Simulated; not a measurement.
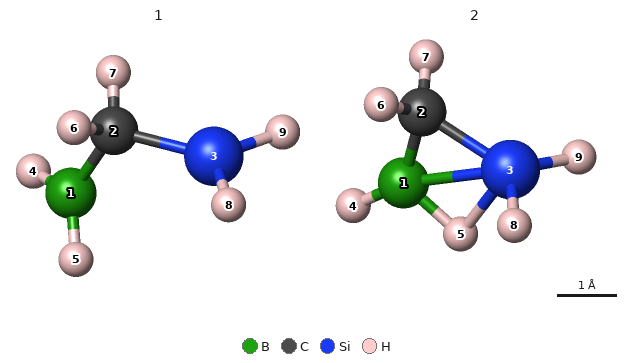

Two geometries of CH6BSi (charge +1), drawn at one scale. One is the start of a relaxation, the other its converged end. A ball-and-stick model, seen at a tilt.

Theory: RKS PBE0-D4/def2-TZVP. Settings: force threshold 0.005 eV/Å; at most 200 steps.

**Which one is relaxed?**

Structure 2 is the relaxed one. The energy falls by 11.6 kcal/mol in 19 geometry steps. Largest force component: 1.3 eV/Å at the start, 0.0037 eV/Å at the end. H5 moves most after the best rigid fit: 1.26 Å. Largest moves by element: H 1.26 Å, Si 0.45 Å, B 0.38 Å, C 0.37 Å. Near-neighbour distances that change, for instance: Si3–H5 3.212 → 1.796 Å, B1–Si3 2.951 → 2.179 Å, B1–H5 1.165 → 1.312 Å, B1–C2 1.600 → 1.539 Å. Among the angles between lasting bonds that change: B1–C2–Si3 116.7° → 80.2°, C2–B1–H4 119.0° → 139.4°, B1–C2–H6 101.9° → 113.8°. Groups turn about B1–C2 by about 45°. The run took 47 s on 2 threads of Arm Neoverse V1, with other jobs on the host.
